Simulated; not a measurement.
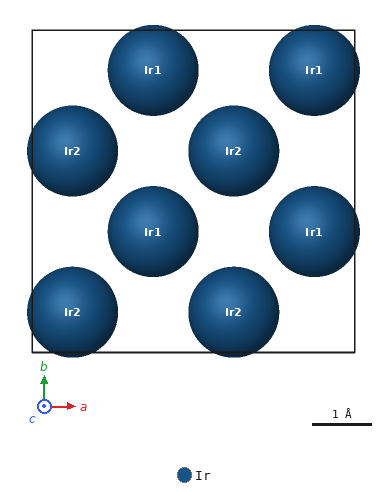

Fig. 1: The input geometry (spheres-only view of the cell 4 times as large as that of the calculation, set on its symmetry axes, along the c axis; atoms are numbered from 1 in the order of the input). An atom can appear more than once, as a periodic image.

**Single-point calculation, with input and output: Ir**

Ir (Fd-3m, 2 atoms in the cell), computed with DFT, LDA, plane waves, norm-conserving potentials, no spin polarisation.

The run did not end well. Figures and captions count atoms from 1; the log counts them from 0 in places.

The input:
```yaml
crystal:
  lattice:
    - [0.0, 2.7383272493, 2.7383272493]
    - [2.7383272493, 0.0, 2.7383272493]
    - [2.7383272493, 2.7383272493, 0.0]
  atoms:
    - { symbol: Ir, position: [-0.125, -0.125, -0.125] }
    - { symbol: Ir, position: [0.125, 0.125, 0.125] }
kpoints:
  mp_grid: { grid: [13, 13, 13] }
scf:
  occupations: { method: fermi_dirac, width: 0.1 }
  max_iter: 1
hamiltonian:
  xc: lda
  pseudopotentials: { kind: nc }
output:
  forces: true
  stress: true
  eigenvalues: true
```

Machine: 1 thread of Arm Neoverse V1, 24 GiB of memory available, shared host.

Command:
```bash
dft run input.yaml --threads 1 --pin off --max-ram 2048MiB --backend cpu --events-out ev --progress --plain --runs-dir out
```

What the program printed:
```
Engine: dft, aarch64-unknown-linux-gnu
Pseudopotentials: kind: nc
Pseudopotential: Ir, nc, valence charge 17, recommended cutoff 925.187132 eV (normal), Ir.nc.paw (PseudoDojo's, or run here from an input of PseudoDojo's: the run reads no file of this project's for it)
Functional definition: SPW92
  exchange = slater_x
  correlation = pw_c
Crystal: 2 atoms, lattice volume = 41.066 Å³
Basis set: ecut = 925.187132 eV, 2685 PW (Γ)
Bands: 21, of which v1, the nominal top of the filled ones, is band 17 counted from 1 (16 counted from 0)
Symmetry: 48 space group operations
Space group: Fd-3m (ITA 227), of the structure as read, at distance tolerance 3.5e-5 Å
k-points: 84 of 2197
Non-local potential: Ir, projectors of the file, l = 0: 2, l = 1: 2, l = 2: 2, l = 3: 2
Initial density: superposition of atomic densities (chi_scale 0.1, normalization cell)
Initial wavefunctions: pseudopotential atomic-orbital guess
Functional: x = slater, c = lda
iter 1 solved again at ethr=1.36e-3 eV; its pass at ethr=3.10e-3 eV (dr2=4.61e-1 eV) is discarded
SCF iter   1: F=—  HF=-6254.302875 eV  |F-HF|=—  |Δ(HF+E_count)|=         —  Δρ=4.71e-2  dr2=4.66e-1  ethr=1.36e-3  ⟨swp⟩=4.3  Hψ=19716  notcnv=0
preconditioner: auto → Kerker (q_TF=auto, 2.644 Å⁻¹)  [metal: Δε(μ)=0.020 eV  Ē_g=6.842 eV  σ=0.100 eV  W_gap=0.05  n_scr=14 (ndim 8)  ℏωp=24.6 eV  f_vac=0.000  D(μ)=2.01/eV (n_scr^D=14)]
Error: did not converge after 1 iterations: dr2 = 4.66e-1 (threshold 1.00e-7), under the density mixer `msr1`, which `scf.mixing.algorithm: auto` chose by the deck's other keys (type `scf.mixing.algorithm: msr1` to keep it); raise `scf.max_iter`, which need not help a stalled SCF, or adjust the mixing (`scf.mixing`) or, under a smearing, its width (`scf.occupations.width`, in either direction: another width is another result); this SCF holds its density and magnetisation to the symmetry operations that it keeps, and cannot end on a state that breaks one of them: if the state sought breaks one, re-run with `crystal.symmetry.detect: false`, without `crystal.symmetry.time_reversal: true`, on a non-collinear deck whose state breaks time reversal, with `crystal.symmetry.time_reversal: false` beside it (there exact exchange or a DFT+U term alone can polarise the run; a magnetic state wants starting moments), where the deck allows it (that run may end on another state, and need not converge either) — the other mixer that `auto` picks from is left to try (`scf.mixing.algorithm: broyden`); it can need more iterations, either can converge an SCF that the other leaves open, and the two can end on different states; the input reference at `scf.mixing.algorithm` says more, and from which start to try it
```

Outcome:

- outcome: not converged
- space group (tolerance 0.01 Å): Fd-3m (227)
- wall time: 5.5 s
- peak memory: 0.34 GiB

What went wrong:

The input was spoiled on purpose: too few SCF iterations. The cap is below what the field needs. The run did not converge: “did not converge after 1 iterations: dr2 = 4.66e-1 (threshold 1.00e-7), under the density mixer `msr1`, which `scf.mixing.algorithm: auto` chose by the deck's other keys (type `scf.mixing.algorithm: msr1` to keep it) …” Its last values are not results.
